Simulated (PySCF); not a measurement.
Consider C4H4F4O2.

```xyz
14

C     2.8443    0.4369    0.4747
C     1.6527   -0.1143    0.3698
O     0.9704   -0.1314   -0.8360
C    -0.3224   -0.4948   -0.7868
F    -0.7055   -0.8343   -2.0314
O    -1.1083    0.6127   -0.3654
C    -2.3220    0.3579    0.1132
F    -2.8933    1.4896    0.4828
F    -2.2845   -0.4424    1.1971
F    -3.1375   -0.2492   -0.7486
H     3.3141    0.9109   -0.3668
H     3.3720    0.4191    1.4087
H     1.1414   -0.5970    1.1939
H    -0.5222   -1.3642   -0.1276
```

Geometry: GFN2-xTB.

Method: B3LYP/def2-SVPD, SCF density, gas phase (PySCF 2.14.0).

### What will maps of the electron density and electron localisation function show?

C–C (1.32 Å): ρ at the midpoint is about 2.4 e/Å³; the ELF peaks at about 0.95 between the atoms (a multiple bond).
C–H (1.07 Å): ρ is about 2 e/Å³ halfway; the ELF climbs to about 1 towards the hydrogen, as it does in any bond to H; an ordinary covalent bond to hydrogen.
C–O (1.39 Å): ρ at the midpoint is about 2.2 e/Å³, with its minimum of 1.8 e/Å³ about 0.5 Å from C; the ELF peaks at about 0.90 between the atoms, as expected for a polar covalent bond.

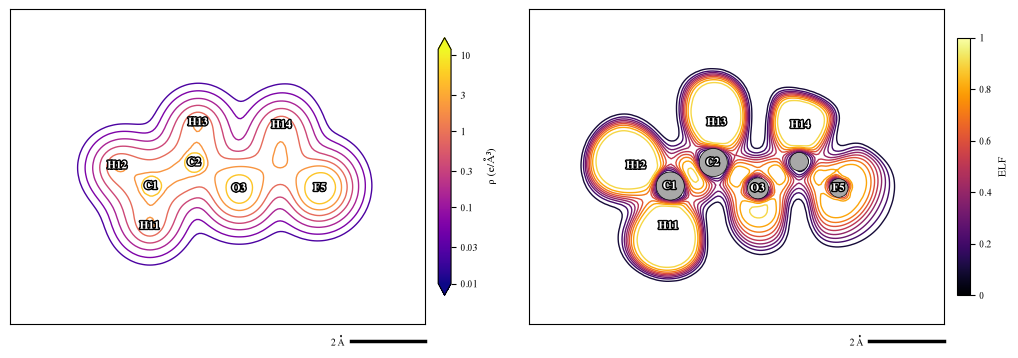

Computed electron density and electron localisation function on the plane of atoms O3, C2 and H13, in this order. Grey discs cover the atomic cores in the ELF map. 

Time and hardware: the TDDFT B3LYP/def2-SVPD run behind this (14 atoms in its input) took 1.9 min (wall time) on one thread of Arm Neoverse N1, with a peak memory of 0.98 GiB. The host was shared with other jobs.
